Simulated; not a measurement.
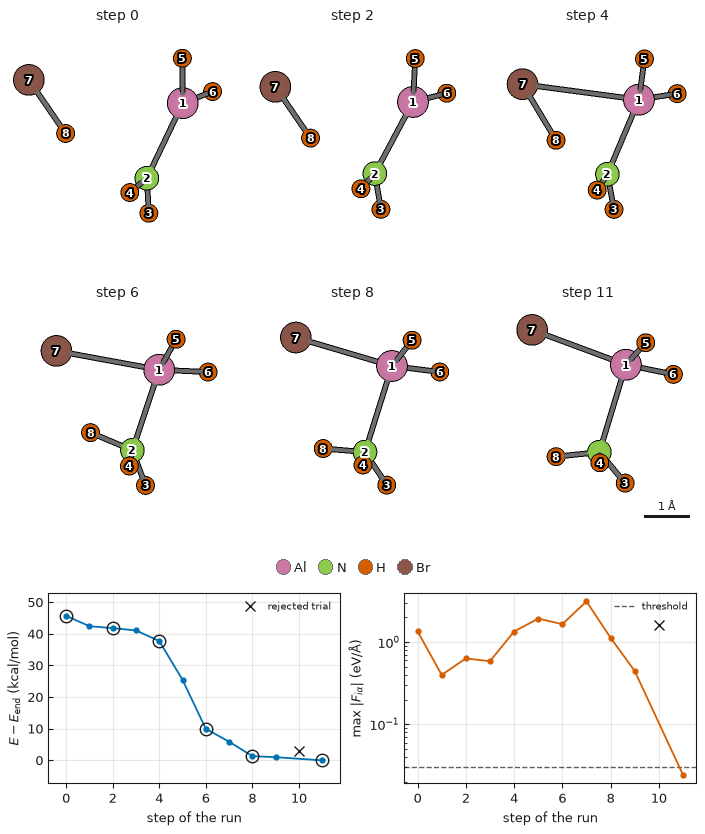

Frames of a relaxation of AlNH5Br, marked on the history of the run. Style: ball-and-stick. Shown at a tilt.

The run was meant to prepare an end point of a later path (reaction) calculation, from a guessed geometry; whether the relaxed structure still is that end point isn't judged here.

The calculation used an electronic-structure code, RKS B3LYP-D4/def2-SVP.

Input file:
```yaml
crystal:
  periodic: [false, false, false]
  atoms:
    - { symbol: Al, position_ang: [0.013501, -0.185877, 0.163376] }
    - { symbol: "N", position_ang: [0.030901, -0.221689, 2.038768] }
    - { symbol: H, position_ang: [-0.77931, -0.429793, 2.619322] }
    - { symbol: H, position_ang: [0.87556, -0.218257, 2.612317] }
    - { symbol: H, position_ang: [1.416562, -0.050428, -0.549677] }
    - { symbol: H, position_ang: [-1.38371, -0.347964, -0.554109] }
    - { symbol: Br, position_ang: [-0.351327, 3.289128, 1.079674] }
    - { symbol: H, position_ang: [-0.329978, 1.983581, 1.833027] }
basis:
  gaussian: { orbitals: def2-SVP }
hamiltonian:
  xc: b3lyp
  dispersion: d4
relax:
  f_tol: 0.03
  max_steps: 50
```

Command:
```bash
dft run input.yaml --threads 2 --pin off --max-ram 3072MiB --backend cpu --events-out ev --progress --plain --runs-dir out
```

Question: Describe the path.

Answer: Over 10 accepted moves (11 points after the start) the energy falls by 45.7 kcal/mol. The largest force component goes from 1.4 to 0.024 eV/Å. The line search rejected the trial step at point 10 of the run, counted from 0. The atom that moves furthest after the best rigid fit is H8 (1.19 Å). By element the largest moves are H 1.19 Å, Br 0.96 Å, Al 0.73 Å, N 0.42 Å. Some distances before and after: Br7–H8 1.507 → 2.966 Å, Al1–Br7 3.612 → 2.336 Å, N2–H8 2.244 → 1.025 Å, Al1–N2 1.876 → 2.068 Å. New bonds form, among them: Al1–Br7 (3.61 → 2.34 Å), N2–H8 (2.24 → 1.02 Å). Bonds break, among them: Br7–H8 (1.51 → 2.97 Å). Among the angles between lasting bonds that change: N2–Al1–H6 117.4° → 101.2°, N2–Al1–H5 116.4° → 102.0°, Al1–N2–H3 124.5° → 112.8°. From step 0 to 2: Br7 moves most (0.31 Å), energy −3.88 kcal/mol. From step 2 to 4: Br7 moves most (0.28 Å), energy −4.07 kcal/mol. From step 4 to 6: H8 moves most (0.38 Å), energy −27.8 kcal/mol. From step 6 to 8: H8 moves most (0.36 Å), energy −8.66 kcal/mol. From step 8 to 11: H8 moves most (0.19 Å), energy −1.33 kcal/mol.

```json
{"step": "0", "E − E(0), kcal/mol": "0.00", "largest force component, eV/Å": "1.3559", "note": ""}
{"step": "1", "E − E(0), kcal/mol": "-3.26", "largest force component, eV/Å": "0.3991", "note": ""}
{"step": "2", "E − E(0), kcal/mol": "-3.88", "largest force component, eV/Å": "0.6349", "note": ""}
{"step": "3", "E − E(0), kcal/mol": "-4.60", "largest force component, eV/Å": "0.5866", "note": ""}
{"step": "4", "E − E(0), kcal/mol": "-7.95", "largest force component, eV/Å": "1.3488", "note": ""}
{"step": "5", "E − E(0), kcal/mol": "-20.21", "largest force component, eV/Å": "1.9367", "note": ""}
{"step": "6", "E − E(0), kcal/mol": "-35.71", "largest force component, eV/Å": "1.6585", "note": ""}
{"step": "7", "E − E(0), kcal/mol": "-39.79", "largest force component, eV/Å": "3.1362", "note": ""}
{"step": "8", "E − E(0), kcal/mol": "-44.36", "largest force component, eV/Å": "1.1305", "note": ""}
{"step": "9", "E − E(0), kcal/mol": "-44.70", "largest force component, eV/Å": "0.4457", "note": ""}
{"step": "10", "E − E(0), kcal/mol": "-42.86", "largest force component, eV/Å": "1.6064", "note": "rejected"}
{"step": "11", "E − E(0), kcal/mol": "-45.70", "largest force component, eV/Å": "0.0243", "note": ""}
```

Limits of the set-up: the start holds two separate molecules, 2.2 Å apart at their closest, whose relative position is a soft coordinate.

Time and hardware: the B3LYP-D4/def2-SVP relaxation behind this (8 atoms in its input) took 28 s of wall time on 2 threads of Intel Xeon Platinum 8259CL (Skylake/Cascade Lake), with a peak memory of 0.2 GiB. The host was shared with other jobs. The program was a development build.
